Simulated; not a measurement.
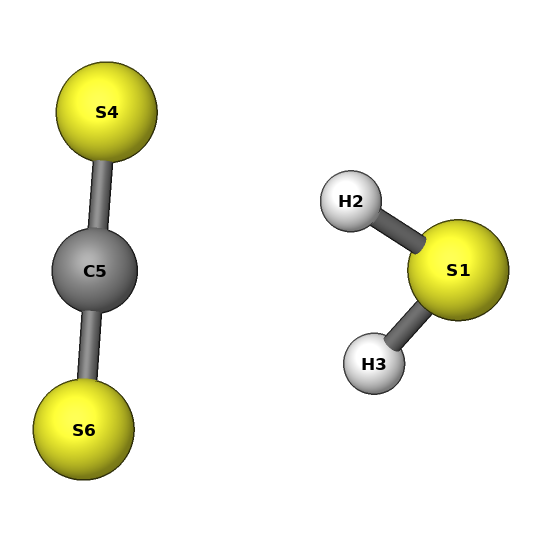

The questions are on Mulliken charges. Computed geometry: PBE0-D4/def2-TZVP optimisation. Level of theory: RKS PBE0-D4/def2-TZVP.

List the Mulliken charges.

| atom | value (e) |
| --- | --- |
| S1 | −0.35 |
| H2 | 0.17 |
| H3 | 0.18 |
| S4 | −0.04 |
| C5 | 0.11 |
| S6 | −0.07 |

Mulliken values depend strongly on the basis set and can even reverse the polarity of a bond.

Run time: the PBE0-D4/def2-TZVP vibrational analysis behind this (6 atoms in its input) took 37 s of wall time on 4 threads of Intel Xeon at 2.6 GHz. The host was shared, so the time is rough. The program was a development build.
